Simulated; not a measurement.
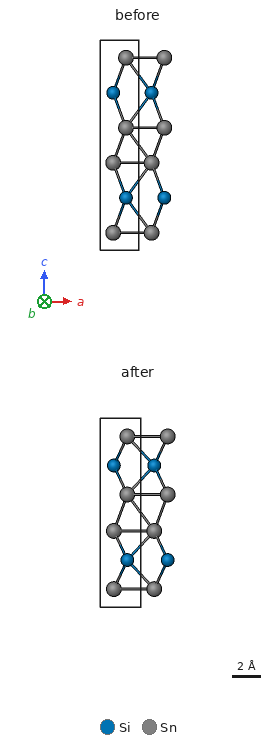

The structure of solid SiSn2 (a generated structure, set up in P6_3/mmc) (coarse preliminary run) before (top) and after (bottom) a relaxation, at one scale.

The picture is a ball-and-stick view of the cell of the calculation, repeated 2 × 1 × 1 with one cell outlined, seen along the b axis.

Theory: DFT PBE, scalar-relativistic, plane waves, PAW. (plane-wave cutoff 420 eV; k-point mesh 6 × 6 × 1; occupations gaussian; smearing width 0.1 eV; no spin polarisation; cell and atoms relaxed; force threshold 0.04 eV/Å; at most 70 steps)

**Describe what moved and what it gained.**

After 8 accepted moves (10 points after the start) the energy has fallen by 139 meV per atom. The largest force component goes from 0.98 to 0.00075 eV/Å. The pressure goes from 1.36 to 0.00 GPa. The line search rejected the trial step at point 8 of the run, counted from 0. At 1 point the geometry stayed and the basis and grid were re-selected for the new cell (energy shift of 0.2 meV per atom at most each time). The largest moves relative to the cell, 0.18 Å, are those of Sn atoms. Si stays in place. The drawn cell changes as follows: a = b 3.263 → 3.433 Å (+5.2 %), c 15.476 → 13.932 Å (−10.0 %); the volume changes by −0.3 %. Some distances before and after: Si–Sn 3.194 → 2.918 Å, Sn–Sn 3.263 → 3.433 Å, Sn–Sn 3.194 → 3.336 Å. The space group stays P6_3/mmc (No. 194). Cost: 47 s on 1 thread of Intel(R) Xeon(R) Processor @ 2.70GHz, with other jobs on the host, peak memory 0.43 GiB.
